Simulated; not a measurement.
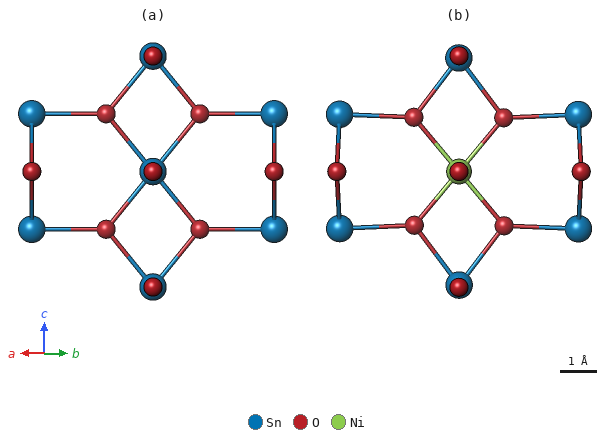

Left: perfect SnO2. Right: the same region with one point defect, after relaxing the atoms in a supercell of 72 sites. Style: ball-and-stick. Shown: the atoms within 4.6 Å of one point, in a slice 4.2 Å thick across the line of sight, along [110].

Method: DFT, PBEsol, PAW, plane waves. Settings: plane-wave cutoff 420 eV; k-point mesh 1 × 1 × 1; mesh shifted by (0.25, 0.25, 0.25); collinear spin. Fermi-Dirac smearing of 0.01 eV. A uniform background neutralises the charged cell. The axes drawn are those of the host's conventional cell.

What kind of defect was made?

A tin atom is replaced by nickel.

The charge state of the cell is −1.

How does the lattice respond?

In the host the Sn atom has 6 O at 2.07 Å; the Ni atom ends with 6 O at 1.94 to 2.06 Å. Of the host's atoms, an oxygen atom moves furthest from its site, by 0.13 Å. The cell's net moment is 1.00 μB.

Limits of the set-up: the cell is charged, on a uniform background, and energies carry no finite-size correction.

Time and hardware: the PBEsol relaxation behind this (72 atoms in its input) took 22 s on one NVIDIA GB300 GPU, with 8 threads of Arm Neoverse V2. The machine was shared, so the time is rough. The program was a development build.
